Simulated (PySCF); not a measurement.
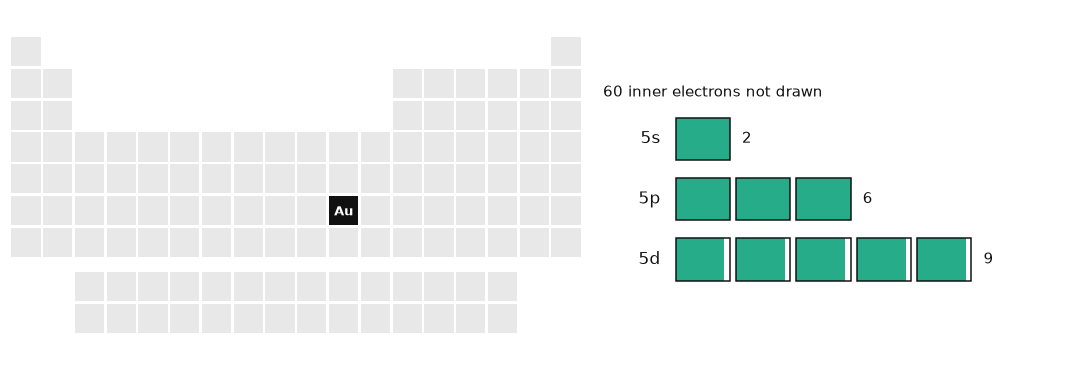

**Figure 1.** Left, the place of gold in the periodic table; right, the outer shells of the nominal configuration: a box for each of the 2l + 1 orbitals, shaded by the share of the shell that is filled, with the electron count at the right.

## Atomic calculation for Au²⁺

- system: Au²⁺, configuration 1s2 2s2 2p6 3s2 3p6 3d10 4s2 4p6 4d10 4f14 5s2 5p6 5d9, multiplicity 2.
- method: unrestricted HF, jorge-DZP-DKH, spin-free X2C-1e, Gaussian nucleus (PySCF)

**Log (extracts)**
```
damping factor = 0
level_shift factor = 0
DIIS = <class 'pyscf.scf.diis.CDIIS'>
diis_start_cycle = 1
diis_space = 10
diis_damp = 0
SCF conv_tol = 1e-09
SCF conv_tol_grad = None
number electrons alpha = 39  beta = 38
cycle= 1 E= -18974.5836107916  delta_E= -0.00347  |g|= 0.0188  |ddm|= 0.0822
cycle= 2 E= -18974.5840318018  delta_E= -0.000421  |g|= 0.00886  |ddm|= 0.0447
cycle= 3 E= -18974.5842811532  delta_E= -0.000249  |g|= 0.00572  |ddm|= 0.0418
cycle= 4 E= -18974.5844802906  delta_E= -0.000199  |g|= 0.0016  |ddm|= 0.071
cycle= 5 E= -18974.5844906799  delta_E= -1.04e-05  |g|= 0.000968  |ddm|= 0.0119
cycle= 6 E= -18974.5844958045  delta_E= -5.12e-06  |g|= 0.000271  |ddm|= 0.0111
cycle= 7 E= -18974.5844960358  delta_E= -2.31e-07  |g|= 5.57e-05  |ddm|= 0.00221
cycle= 8 E= -18974.584496041  delta_E= -5.11e-09  |g|= 7.68e-06  |ddm|= 0.000383
cycle= 9 E= -18974.584496041  delta_E= -4e-11  |g|= 6.26e-07  |ddm|= 1.88e-05
converged SCF energy = -18974.584496041  <S^2> = 0.76779045  2S+1 = 2.017712
```

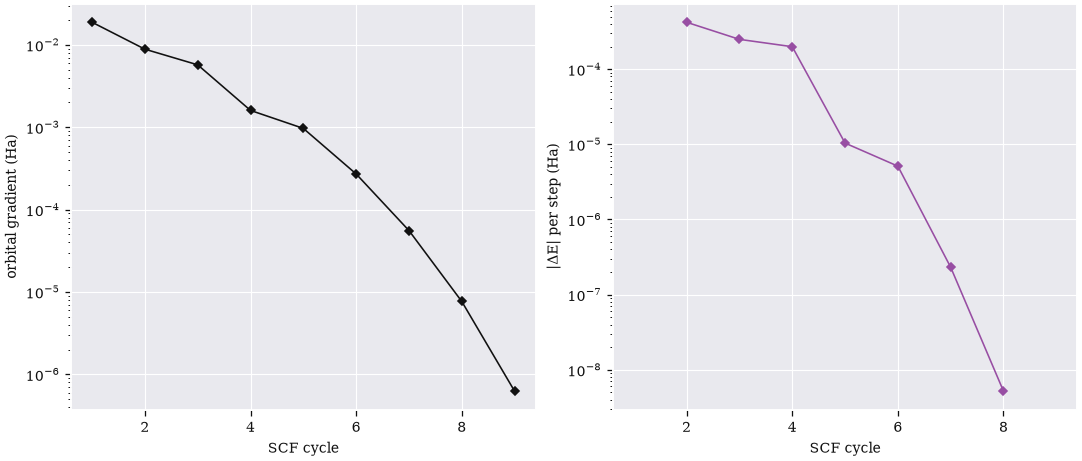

**Figure 2.** Convergence: orbital gradient and change of the energy from step to step (the smallest changes aren't drawn) against the SCF cycle. The residual falls at every step. It goes from 0.019 to 6.3×10⁻⁷ in 9 steps.

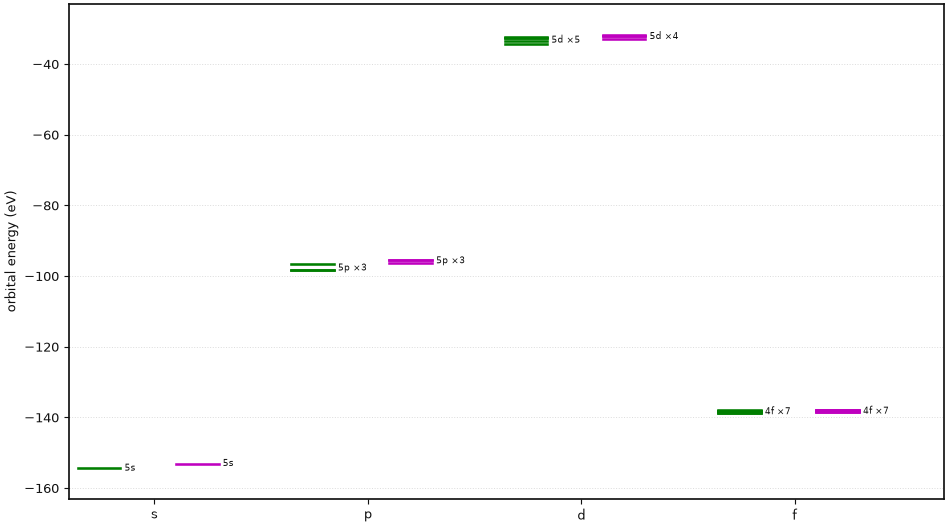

**Figure 3.** Orbital energies of the mean field, from the top down to −154.4 eV, by angular momentum, α spin at the left of each column and β at the right; ×n counts the orbitals under one label. The highest filled orbital is 5d β at −31.6 eV, the lowest empty one s α at −17.2 eV.

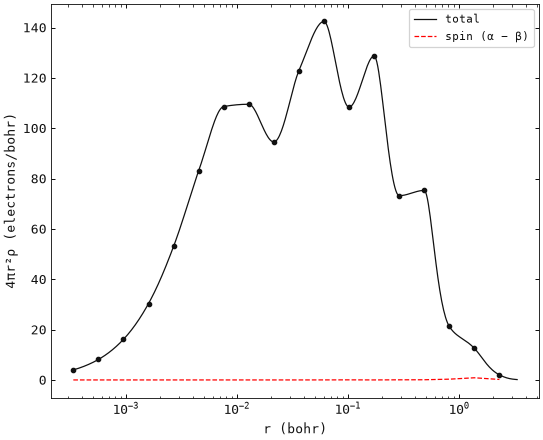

**Figure 4.** Spherically averaged radial density 4πr²ρ of the mean field and its spin part; markers are the stored points, which are sparse, and the line is a monotone interpolation between them. The largest stored value is 142 electrons/bohr at r = 0.061 bohr. Root-mean-square radii of the shells: 4p 0.465, 4d 0.505, 4f 0.532, 5s 0.987, 5p 1.15, 5d 1.64 bohr.

**The input**
```python
from pyscf import gto, scf, dft, mp, cc
import basis_set_exchange as bse
mol = gto.M(atom="Au 0 0 0", charge=2, spin=1, symmetry="D2h",
            basis=gto.basis.parse(bse.get_basis("jorge-DZP-DKH", elements=["Au"], fmt="nwchem", header=False)),
            nucmod="G")
mf = scf.UHF(mol).sfx2c1e()
mf.irrep_nelec = {'Ag': (11, 10), 'B1g': (3, 3), 'B2g': (3, 3), 'B3g': (3, 3), 'Au': (1, 1), 'B1u': (6, 6), 'B2u': (6, 6), 'B3u': (6, 6)}
mf.kernel()
```

The script is an equivalent of what the driver set up; the driver started from orbitals of its own, so the log can be shorter than this script's would be, and it computed the properties (radii, ⟨L²⟩, response) afterwards. It held the occupations shell by shell, which the script's counts by irreducible representation don't always enforce.

Launched within a batch (the task file carries these settings):
```bash
OMP_NUM_THREADS=1 python <driver script> TASK.json OUT
```

**Results in brief**

| quantity | value |
| --- | --- |
| outcome | converged |
| total energy | −18974.5845 hartree |
| ⟨S²⟩ | 0.768 |
| ⟨L²⟩ | 6.08 |
| SCF iterations | 9 |
| hardware | 1 thread of Arm Neoverse N1, 15 GiB of memory available, shared host |
| wall time | 0.67 s |

**Notes**

Radii and densities are those of the two-component orbitals, without the picture-change correction, so the innermost s shells come out slightly too small (about 1 % for 1s near Z = 40, more for heavier atoms).
